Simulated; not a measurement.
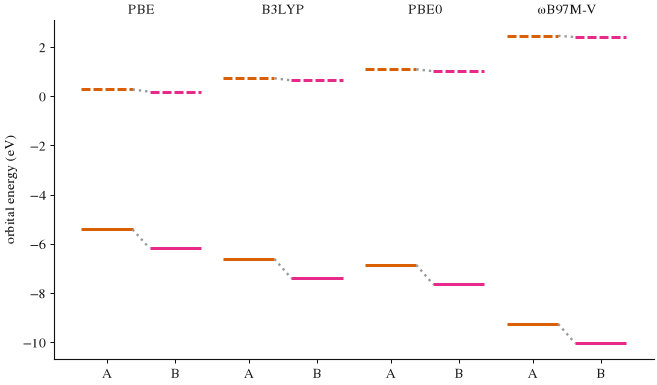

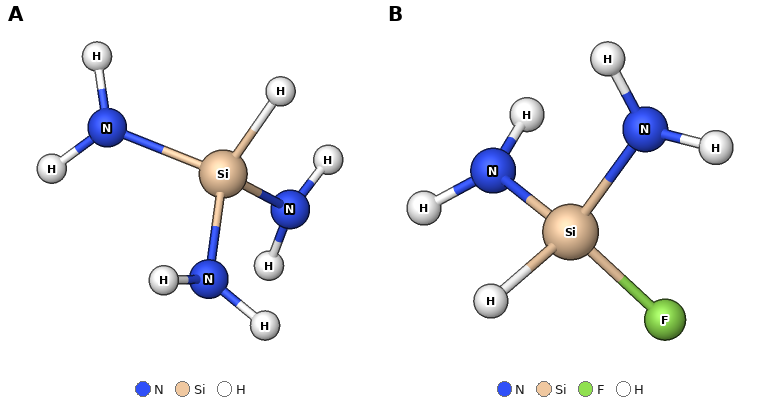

One change: A, SiN₃H₇ (SMILES N[SiH](N)N), becomes B, SiN₂H₅F (SMILES N[SiH](N)F). NH₂ on Si is replaced by F. HOMO (solid) and LUMO (dashed) computed in def2-TZVPP at PBE0-D4/def2-TZVP geometries, both minima by their frequencies, gas phase. Empty levels above zero depend strongly on the basis.

> What does the change do to HOMO and LUMO?

PBE: the HOMO falls by 0.76 eV, the LUMO falls by 0.09 eV, and the separation goes from 5.69 to 6.36 eV. B3LYP: the HOMO falls by 0.79 eV, the LUMO falls by 0.09 eV, and the separation goes from 7.34 to 8.05 eV. PBE0: the HOMO falls by 0.79 eV, the LUMO falls by 0.08 eV, and the separation goes from 7.95 to 8.67 eV. ωB97M-V: the HOMO falls by 0.79 eV, the LUMO falls by 0.05 eV, and the separation goes from 11.71 to 12.45 eV.

> Do the functionals agree on the effect?

They agree on the direction for both levels; the HOMO shift lies between −0.79 and −0.76 eV and the LUMO shift between −0.09 and −0.05 eV, while the separations themselves differ by up to 6.1 eV between functionals.
